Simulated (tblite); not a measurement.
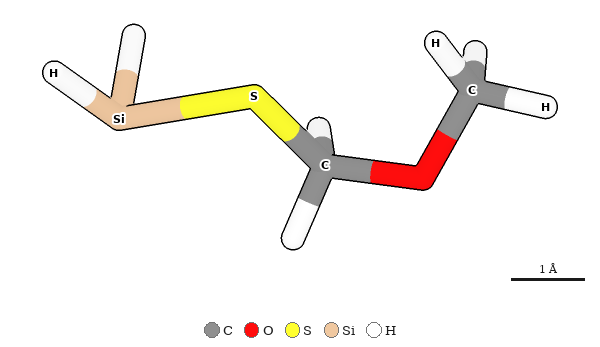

**Figure 1.** The structure as given in the input (stick view, seen at a tilt). Bond lengths as drawn: C–H 1.09 to 1.10 Å, C–O 1.40 to 1.41 Å, C–S 1.80 Å, H–Si 1.47 to 1.49 Å and S–Si 2.23 Å.

**C2H7OSSi (charge −1): geometry relaxation (part 1 of 4)**

- system: C2H7OSSi, charge −1, SMILES COCS[SiH2-]
- method: GFN2-xTB, R-SCC (tblite 0.8.0)

The geometry comes from this level: GFN2-xTB.

### The input (job.py)
```python
"""GFN2-xTB geometry optimisation"""
import json
import numpy as np
from tblite.interface import Calculator
from tblite.interface import symbols_to_numbers
from scipy.optimize import minimize

symbols = list(map(str, np.loadtxt("molecule.xyz", skiprows=2, usecols=0, dtype=str, ndmin=1)))
numbers = np.array(symbols_to_numbers(symbols))
positions = np.loadtxt("molecule.xyz", skiprows=2, usecols=(1, 2, 3), ndmin=2) / 0.529177210903

tb = Calculator("GFN2-xTB", numbers, positions, charge=-1, uhf=0)
tb.set("verbosity", 0)
tb.set("accuracy", 0.01)
last, frames, energies, grads = [None], [], [], []

def fun(x):
    tb.update(x.reshape(-1, 3))
    last[0] = tb.singlepoint(last[0])
    return float(last[0].get('energy')), last[0].get('gradient').ravel()

def show(x):
    e, g = fun(x)
    frames.append(x.reshape(-1, 3).tolist())
    energies.append(e)
    grads.append(g.reshape(-1, 3).tolist())
    print(f"{len(energies) - 1:4d} {e:16.9f} {np.abs(g).max():12.3e} {np.linalg.norm(g):12.3e}")

print("step      energy/Eh       max grad     grad norm")
show(positions.ravel())
opt = minimize(fun, positions.ravel(), jac=True, method="BFGS", callback=show, options={"gtol": 3e-05, "maxiter": 500})
print("converged:", opt.success, "-", opt.message)
fun(opt.x)
result = last[0]
final = opt.x.reshape(-1, 3)
print("final geometry (angstrom)")
for s, p in zip(symbols, final * 0.529177210903):
    print(f"{s:<2} {p[0]:12.6f} {p[1]:12.6f} {p[2]:12.6f}")
print(f"E(total): {result.get('energy') * 627.5095:.8f} kcal/mol")
eps = np.atleast_2d(result.get("orbital-energies")) * 27.211386
occ = np.atleast_2d(result.get("orbital-occupations"))
filled = occ.sum(axis=0) if eps.shape[0] == 1 else occ[0]
homo = np.nonzero(filled > 0.5)[0].max()
print(f"HOMO {eps[0, homo]:.4f} eV")
if homo + 1 < eps.shape[1]:
    print(f"LUMO {eps[0, homo + 1]:.4f} eV, gap {eps[0, homo + 1] - eps[0, homo]:.4f} eV")
mu = result.get("dipole") * 2.541746
print(f"|mu|: {np.linalg.norm(mu):.4f} D, components " + " ".join(f"{c:.4f}" for c in mu))
q = result.get("charges")
print("Charges:", " ".join(f"{s}{i + 1}={c:+.4f}" for i, (s, c) in enumerate(zip(symbols, q))))
out = {k: np.asarray(result.get(k)).tolist() for k in ("energy", "gradient", "charges", "dipole", "orbital-energies", "orbital-occupations")}
out.update(symbols=symbols, positions=(positions * 0.529177210903).tolist(), final=final.tolist(), frames=frames, step_energies=energies, grads=grads, success=bool(opt.success))
json.dump(out, open("results.json", "w"))
```

### File molecule.xyz
```
12

C     -1.496490     0.912170     1.194960
O     -0.331680     1.507560     0.693960
C      0.349090     0.669880    -0.206620
S      0.898830    -0.902710     0.471280
Si     1.883130    -1.449750    -1.459290
H     -2.229770     0.744110     0.391530
H     -1.264940    -0.050880     1.663130
H     -1.913360     1.595880     1.935010
H     -0.294620     0.451760    -1.076770
H      1.223720     1.230780    -0.549810
H      2.498380    -2.686000    -0.942560
H      0.677700    -2.022810    -2.114820
```

Launch command:
```bash
python job.py
```

### What the program printed
```
step      energy/Eh       max grad     grad norm
   0    -17.057945290    1.518e-04    4.068e-04
   1    -17.057945423    1.037e-04    2.584e-04
   2    -17.057945533    5.799e-05    1.543e-04
   3    -17.057945561    5.794e-05    1.494e-04
   4    -17.057945606    4.232e-05    1.387e-04
   5    -17.057945668    6.228e-05    1.566e-04
   6    -17.057945705    7.246e-05    1.685e-04
   7    -17.057945763    7.395e-05    1.757e-04
   8    -17.057945829    6.847e-05    1.896e-04
   9    -17.057945901    8.712e-05    2.180e-04
  10    -17.057946009    1.472e-04    2.712e-04
  11    -17.057946170    2.082e-04    3.376e-04
  12    -17.057946410    2.325e-04    3.960e-04
  13    -17.057946716    1.891e-04    4.245e-04
  14    -17.057947062    1.436e-04    4.445e-04
  15    -17.057947457    2.100e-04    4.954e-04
  16    -17.057947970    3.320e-04    5.766e-04
  17    -17.057948636    3.699e-04    6.320e-04
  18    -17.057949334    2.696e-04    5.918e-04
  19    -17.057949882    2.597e-04    4.922e-04
  20    -17.057950271    2.887e-04    4.327e-04
  21    -17.057950593    2.391e-04    4.134e-04
  22    -17.057950896    1.352e-04    3.874e-04
  23    -17.057951154    1.135e-04    3.467e-04
  24    -17.057951358    1.202e-04    3.272e-04
  25    -17.057951556    1.113e-04    3.411e-04
  26    -17.057951793    1.278e-04    3.699e-04
  27    -17.057952060    1.358e-04    3.788e-04
  28    -17.057952309    1.556e-04    3.502e-04
  29    -17.057952509    1.141e-04    3.071e-04
  30    -17.057952666    1.180e-04    2.755e-04
  31    -17.057952797    1.144e-04    2.592e-04
  32    -17.057952917    1.122e-04    2.533e-04
  33    -17.057953033    9.122e-05    2.521e-04
  34    -17.057953149    1.112e-04    2.495e-04
  35    -17.057953262    8.719e-05    2.453e-04
  36    -17.057953372    9.221e-05    2.481e-04
  37    -17.057953490    9.707e-05    2.617e-04
  38    -17.057953623    9.307e-05    2.751e-04
  39    -17.057953761    9.098e-05    2.672e-04
  40    -17.057953879    7.476e-05    2.342e-04
  41    -17.057953965    6.781e-05    1.992e-04
  42    -17.057954030    6.734e-05    1.769e-04
  43    -17.057954083    7.119e-05    1.642e-04
  44    -17.057954131    5.316e-05    1.582e-04
  45    -17.057954176    5.763e-05    1.571e-04
  46    -17.057954221    7.561e-05    1.557e-04
  47    -17.057954264    7.284e-05    1.520e-04
  48    -17.057954306    5.444e-05    1.571e-04
  49    -17.057954356    6.848e-05    1.840e-04
  50    -17.057954434    9.187e-05    2.353e-04
  51    -17.057954553    1.106e-04    2.887e-04
  52    -17.057954716    1.242e-04    3.104e-04
  53    -17.057954876    9.887e-05    2.952e-04
  54    -17.057955037    1.239e-04    3.071e-04
  55    -17.057955241    1.512e-04    3.769e-04
  56    -17.057955557    2.050e-04    4.703e-04
  57    -17.057955987    1.866e-04    4.870e-04
  58    -17.057956316    1.266e-04    3.432e-04
  59    -17.057956461    8.212e-05    1.985e-04
  60    -17.057956519    6.664e-05    1.692e-04
  61    -17.057956571    7.718e-05    1.709e-04
  62    -17.057956627    6.534e-05    1.539e-04
  63    -17.057956664    3.887e-05    1.103e-04
  64    -17.057956682    3.048e-05    8.679e-05
  65    -17.057956695    3.683e-05    8.567e-05
  66    -17.057956711    3.802e-05    8.799e-05
  67    -17.057956725    2.765e-05    7.800e-05
converged: True - Optimization terminated successfully.
final geometry (angstrom)
C     -1.496050     0.895557     1.178912
O     -0.335336     1.514628     0.696800
C      0.371890     0.691612    -0.196698
S      0.941452    -0.871392     0.487158
Si     1.843780    -1.456552    -1.472368
H     -2.216561     0.722167     0.364999
H     -1.253469    -0.067845     1.640895
H     -1.933649     1.565062     1.919977
H     -0.256132     0.462442    -1.074480
H      1.239589     1.269673    -0.527467
H      2.483113    -2.680862    -0.956979
H      0.611365    -2.044499    -2.060749
E(total): -10704.02989577 kcal/mol
HOMO -3.1416 eV
LUMO -0.1281 eV, gap 3.0136 eV
|mu|: 8.5801 D, components -7.0728 4.6897 1.2651
Charges: C1=+0.0737 O2=-0.3410 C3=+0.1907 S4=-0.6971 Si5=+0.1544 H6=+0.0034 H7=+0.0450 H8=+0.0189 H9=-0.0354 H10=-0.0016 H11=-0.1998 H12=-0.2113
```

### Trajectory as extended XYZ (Å, eV, eV/Å), 66 of the 68 frames kept, from step=0 to step=67
```
12
Properties=species:S:1:pos:R:3:forces:R:3 step=0 energy=-464.17034
C    -1.4965    0.9122    1.1950    0.0007   0.0005   0.0040
O    -0.3317    1.5076    0.6940    0.0042  -0.0010  -0.0061
C     0.3491    0.6699   -0.2066    0.0025   0.0047  -0.0054
S     0.8988   -0.9027    0.4713   -0.0021   0.0046   0.0005
Si    1.8831   -1.4498   -1.4593   -0.0005   0.0001  -0.0055
H    -2.2298    0.7441    0.3915   -0.0011  -0.0013  -0.0028
H    -1.2649   -0.0509    1.6631   -0.0003  -0.0024  -0.0022
H    -1.9134    1.5959    1.9350   -0.0023   0.0001   0.0021
H    -0.2946    0.4518   -1.0768    0.0073  -0.0003   0.0078
H     1.2237    1.2308   -0.5498   -0.0071  -0.0045   0.0036
H     2.4984   -2.6860   -0.9426   -0.0021  -0.0004  -0.0003
H     0.6777   -2.0228   -2.1148    0.0009   0.0000   0.0043
12
Properties=species:S:1:pos:R:3:forces:R:3 step=1 energy=-464.17034
C    -1.4965    0.9122    1.1950    0.0008   0.0003   0.0011
O    -0.3316    1.5075    0.6939    0.0018   0.0001  -0.0038
C     0.3491    0.6699   -0.2067    0.0009   0.0019  -0.0019
S     0.8988   -0.9027    0.4713   -0.0014   0.0039   0.0001
Si    1.8831   -1.4498   -1.4593   -0.0001   0.0002  -0.0044
H    -2.2298    0.7441    0.3915   -0.0001  -0.0009  -0.0014
H    -1.2649   -0.0509    1.6631   -0.0001  -0.0022  -0.0020
H    -1.9134    1.5959    1.9350   -0.0019   0.0001   0.0019
H    -0.2945    0.4518   -1.0767    0.0053  -0.0008   0.0048
H     1.2236    1.2307   -0.5498   -0.0035  -0.0022   0.0021
H     2.4984   -2.6860   -0.9426   -0.0021  -0.0002  -0.0004
H     0.6777   -2.0228   -2.1148    0.0003  -0.0003   0.0039
12
Properties=species:S:1:pos:R:3:forces:R:3 step=2 energy=-464.17034
C    -1.4965    0.9122    1.1950    0.0004   0.0002  -0.0016
O    -0.3316    1.5075    0.6938   -0.0018   0.0018   0.0000
C     0.3492    0.6700   -0.2067   -0.0003  -0.0012   0.0029
S     0.8988   -0.9025    0.4713    0.0001   0.0020  -0.0003
Si    1.8831   -1.4497   -1.4595    0.0005   0.0004  -0.0023
H    -2.2298    0.7441    0.3915    0.0012  -0.0003   0.0004
H    -1.2650   -0.0510    1.6630    0.0002  -0.0012  -0.0019
H    -1.9134    1.5959    1.9351   -0.0007  -0.0007   0.0008
H    -0.2944    0.4517   -1.0765    0.0017  -0.0017  -0.0004
H     1.2235    1.2307   -0.5497    0.0017   0.0012   0.0000
H     2.4983   -2.6860   -0.9426   -0.0021   0.0002  -0.0006
H     0.6777   -2.0228   -2.1147   -0.0010  -0.0007   0.0030
12
Properties=species:S:1:pos:R:3:forces:R:3 step=3 energy=-464.17034
C    -1.4965    0.9122    1.1950    0.0001   0.0001  -0.0013
O    -0.3316    1.5076    0.6938   -0.0022   0.0019   0.0006
C     0.3492    0.6700   -0.2067   -0.0001  -0.0009   0.0030
S     0.8988   -0.9025    0.4713    0.0008   0.0010  -0.0001
Si    1.8831   -1.4497   -1.4595    0.0005   0.0006  -0.0015
H    -2.2298    0.7441    0.3915    0.0011  -0.0002   0.0004
H    -1.2650   -0.0510    1.6630    0.0003  -0.0007  -0.0020
H    -1.9135    1.5959    1.9351   -0.0003  -0.0011   0.0003
H    -0.2943    0.4517   -1.0765    0.0009  -0.0018  -0.0013
H     1.2235    1.2307   -0.5497    0.0022   0.0016  -0.0002
H     2.4983   -2.6860   -0.9426   -0.0020   0.0003  -0.0006
H     0.6777   -2.0228   -2.1146   -0.0014  -0.0008   0.0027
12
Properties=species:S:1:pos:R:3:forces:R:3 step=4 energy=-464.17035
C    -1.4964    0.9122    1.1950   -0.0005  -0.0002  -0.0005
O    -0.3316    1.5076    0.6937   -0.0021   0.0018   0.0010
C     0.3492    0.6700   -0.2067    0.0004   0.0001   0.0020
S     0.8988   -0.9024    0.4713    0.0017  -0.0005   0.0004
Si    1.8831   -1.4497   -1.4596    0.0003   0.0008  -0.0004
H    -2.2298    0.7440    0.3914    0.0007   0.0000   0.0001
H    -1.2649   -0.0510    1.6629    0.0005   0.0000  -0.0019
H    -1.9135    1.5958    1.9351    0.0002  -0.0017  -0.0003
H    -0.2942    0.4517   -1.0765    0.0001  -0.0015  -0.0019
H     1.2235    1.2307   -0.5497    0.0022   0.0018  -0.0001
H     2.4982   -2.6860   -0.9426   -0.0017   0.0003  -0.0006
H     0.6777   -2.0229   -2.1145   -0.0019  -0.0009   0.0021
12
Properties=species:S:1:pos:R:3:forces:R:3 step=5 energy=-464.17035
C    -1.4964    0.9122    1.1950   -0.0012  -0.0007   0.0006
O    -0.3317    1.5077    0.6937   -0.0011   0.0010   0.0010
C     0.3492    0.6700   -0.2066    0.0011   0.0022  -0.0005
S     0.8988   -0.9023    0.4713    0.0032  -0.0026   0.0012
Si    1.8832   -1.4497   -1.4598   -0.0003   0.0010   0.0016
H    -2.2297    0.7440    0.3914   -0.0004   0.0003  -0.0006
H    -1.2649   -0.0511    1.6628    0.0009   0.0009  -0.0017
H    -1.9135    1.5958    1.9352    0.0006  -0.0023  -0.0009
H    -0.2941    0.4515   -1.0764   -0.0005  -0.0008  -0.0018
H     1.2236    1.2307   -0.5496    0.0015   0.0016   0.0005
H     2.4980   -2.6860   -0.9426   -0.0012   0.0003  -0.0006
H     0.6776   -2.0229   -2.1142   -0.0026  -0.0009   0.0012
12
Properties=species:S:1:pos:R:3:forces:R:3 step=6 energy=-464.17035
C    -1.4964    0.9122    1.1950   -0.0012  -0.0010   0.0006
O    -0.3318    1.5078    0.6936   -0.0001   0.0001   0.0005
C     0.3492    0.6701   -0.2065    0.0011   0.0028  -0.0019
S     0.8989   -0.9022    0.4713    0.0037  -0.0029   0.0015
Si    1.8832   -1.4496   -1.4599   -0.0010   0.0009   0.0025
H    -2.2297    0.7440    0.3914   -0.0011   0.0004  -0.0010
H    -1.2649   -0.0512    1.6626    0.0012   0.0009  -0.0013
H    -1.9136    1.5957    1.9352    0.0004  -0.0023  -0.0008
H    -0.2939    0.4514   -1.0764   -0.0004  -0.0001  -0.0011
H     1.2236    1.2308   -0.5496    0.0008   0.0015   0.0009
H     2.4979   -2.6860   -0.9427   -0.0007   0.0002  -0.0005
H     0.6775   -2.0230   -2.1141   -0.0028  -0.0007   0.0007
12
Properties=species:S:1:pos:R:3:forces:R:3 step=7 energy=-464.17035
C    -1.4965    0.9122    1.1949   -0.0008  -0.0011  -0.0002
O    -0.3319    1.5079    0.6936    0.0012  -0.0013  -0.0005
C     0.3493    0.6701   -0.2064    0.0010   0.0025  -0.0030
S     0.8990   -0.9022    0.4713    0.0038  -0.0018   0.0016
Si    1.8832   -1.4496   -1.4600   -0.0022   0.0005   0.0032
H    -2.2296    0.7440    0.3914   -0.0020   0.0005  -0.0015
H    -1.2648   -0.0512    1.6624    0.0016   0.0005  -0.0006
H    -1.9136    1.5956    1.9353    0.0000  -0.0019  -0.0002
H    -0.2938    0.4513   -1.0764    0.0001   0.0010   0.0001
H     1.2237    1.2309   -0.5495   -0.0001   0.0013   0.0013
H     2.4977   -2.6860   -0.9427    0.0000   0.0000  -0.0004
H     0.6773   -2.0230   -2.1138   -0.0026  -0.0003   0.0003
12
Properties=species:S:1:pos:R:3:forces:R:3 step=8 energy=-464.17035
C    -1.4965    0.9122    1.1949    0.0000  -0.0010  -0.0016
O    -0.3320    1.5081    0.6936    0.0023  -0.0026  -0.0015
C     0.3494    0.6703   -0.2064    0.0008   0.0008  -0.0029
S     0.8992   -0.9022    0.4714    0.0032   0.0007   0.0013
Si    1.8831   -1.4495   -1.4601   -0.0035  -0.0003   0.0032
H    -2.2296    0.7440    0.3913   -0.0026   0.0006  -0.0018
H    -1.2648   -0.0513    1.6622    0.0018  -0.0005   0.0002
H    -1.9137    1.5954    1.9353   -0.0005  -0.0012   0.0004
H    -0.2936    0.4512   -1.0765    0.0007   0.0022   0.0014
H     1.2238    1.2310   -0.5494   -0.0008   0.0011   0.0015
H     2.4975   -2.6859   -0.9428    0.0009  -0.0002  -0.0003
H     0.6771   -2.0231   -2.1135   -0.0022   0.0004   0.0000
12
Properties=species:S:1:pos:R:3:forces:R:3 step=9 energy=-464.17035
C    -1.4965    0.9121    1.1948    0.0009  -0.0008  -0.0028
O    -0.3320    1.5082    0.6935    0.0025  -0.0034  -0.0021
C     0.3495    0.6704   -0.2064    0.0008  -0.0017  -0.0014
S     0.8995   -0.9021    0.4715    0.0020   0.0039   0.0010
Si    1.8830   -1.4494   -1.4601   -0.0045  -0.0014   0.0025
H    -2.2297    0.7440    0.3912   -0.0026   0.0006  -0.0016
H    -1.2646   -0.0513    1.6619    0.0017  -0.0014   0.0007
H    -1.9137    1.5951    1.9353   -0.0007  -0.0007   0.0008
H    -0.2934    0.4511   -1.0765    0.0012   0.0029   0.0019
H     1.2239    1.2312   -0.5493   -0.0011   0.0012   0.0013
H     2.4973   -2.6859   -0.9429    0.0016  -0.0004  -0.0002
H     0.6768   -2.0232   -2.1131   -0.0016   0.0011  -0.0001
12
Properties=species:S:1:pos:R:3:forces:R:3 step=10 energy=-464.17036
C    -1.4966    0.9120    1.1947    0.0017  -0.0006  -0.0036
O    -0.3321    1.5083    0.6935    0.0018  -0.0034  -0.0021
C     0.3496    0.6706   -0.2064    0.0010  -0.0046   0.0012
S     0.8999   -0.9020    0.4717    0.0002   0.0076   0.0008
Si    1.8828   -1.4493   -1.4601   -0.0050  -0.0029   0.0011
H    -2.2298    0.7440    0.3911   -0.0020   0.0006  -0.0009
H    -1.2644   -0.0515    1.6616    0.0011  -0.0023   0.0008
H    -1.9138    1.5948    1.9354   -0.0006  -0.0003   0.0005
H    -0.2932    0.4510   -1.0765    0.0014   0.0033   0.0016
H     1.2240    1.2314   -0.5491   -0.0011   0.0013   0.0006
H     2.4970   -2.6859   -0.9430    0.0024  -0.0005   0.0000
H     0.6764   -2.0234   -2.1127   -0.0011   0.0019  -0.0001
12
Properties=species:S:1:pos:R:3:forces:R:3 step=11 energy=-464.17036
C    -1.4966    0.9119    1.1944    0.0022  -0.0007  -0.0035
O    -0.3322    1.5083    0.6933    0.0002  -0.0024  -0.0012
C     0.3499    0.6708   -0.2064    0.0014  -0.0070   0.0043
S     0.9006   -0.9017    0.4720   -0.0017   0.0107   0.0013
Si    1.8824   -1.4492   -1.4601   -0.0049  -0.0046  -0.0008
H    -2.2299    0.7440    0.3908   -0.0006   0.0004   0.0002
H    -1.2641   -0.0517    1.6610    0.0000  -0.0028   0.0004
H    -1.9139    1.5943    1.9355    0.0002  -0.0003  -0.0006
H    -0.2927    0.4508   -1.0764    0.0015   0.0032   0.0004
H     1.2242    1.2318   -0.5488   -0.0007   0.0014  -0.0005
H     2.4966   -2.6859   -0.9432    0.0032  -0.0005   0.0003
H     0.6757   -2.0235   -2.1120   -0.0009   0.0026  -0.0001
```

Timing: the tblite run behind this (12 atoms in its input) took 2.6 s (wall time) on one thread of Intel Xeon at 2.5 GHz (Skylake/Cascade Lake). The host was shared with other jobs.
